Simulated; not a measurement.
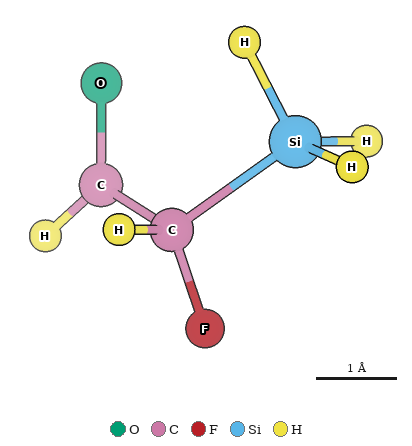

**Figure 1.** The starting structure (ball-and-stick view, seen at a tilt). Bond lengths as drawn: C–C 1.55 Å, C–F 1.36 Å, C–H 1.08 to 1.14 Å, C–O 1.31 Å, C–Si 1.95 Å and H–Si 1.41 to 1.43 Å.

**Run report: C2H5FOSi, molecular dynamics**

System: C2H5FOSi.
Method: UHF/STO-3G.

One setting was made poor on purpose. It belongs to a series of runs on one base structure; here: an input spoilt on purpose.

**Input file**
```yaml
crystal:
  periodic: [false, false, false]
  atoms:
    - { symbol: O, position_ang: [-1.294425, 1.61175, 0.511426] }
    - { symbol: C, position_ang: [-0.585037, 0.783731, 1.242588] }
    - { symbol: C, position_ang: [0.46785, -0.146037, 0.582369] }
    - { symbol: F, position_ang: [0.511135, -1.319837, 1.263434] }
    - { symbol: Si, position_ang: [0.062831, -0.519155, -1.284579] }
    - { symbol: H, position_ang: [-0.683927, 0.822737, 2.319861] }
    - { symbol: H, position_ang: [1.449206, 0.435875, 0.633141] }
    - { symbol: H, position_ang: [-1.134084, -1.282892, -1.420234] }
    - { symbol: H, position_ang: [-0.025991, 0.815379, -1.790087] }
    - { symbol: H, position_ang: [1.09369, -1.150013, -2.007208] }
magnetization:
  spin_polarized: true
basis:
  gaussian: { orbitals: STO-3G }
hamiltonian:
  xc: hf
md:
  timestep: 0.5
  n_steps: 25
  ensemble: nve
  temperature: 3000.0
  initial_velocities: maxwell_boltzmann
  seed: 945744
  temperature_schedule: [{ n_steps: 10, end_temperature: 100.0 }]
```

Command:
```bash
dft run input.yaml --threads 1 --pin off --max-ram 2048MiB --backend cpu --events-out ev --progress --plain --runs-dir out
```

**Output**
```
Error: invalid value for `md.temperature_schedule`: only applies to ensemble: nvt_langevin, nvt_nose_hoover or npt_langevin, whose set-point it moves — drop it or switch ensemble
```

**Outcome**

```json
{"quantity": "outcome", "value": "refused by the program"}
{"quantity": "hardware", "value": "1 thread of Arm Neoverse N1, 24 GiB of memory available, shared host"}
```

The program refused the input: “invalid value for `md.temperature_schedule`: only applies to ensemble: nvt_langevin, nvt_nose_hoover or npt_langevin, whose set-point it moves — drop it or switch ensemble” A deliberately poor setting: bad input.

Run time: the run behind this (10 atoms in its input) lasted 0.02 s of wall time on one thread of Arm Neoverse N1. The machine was shared, and the program was a development build.
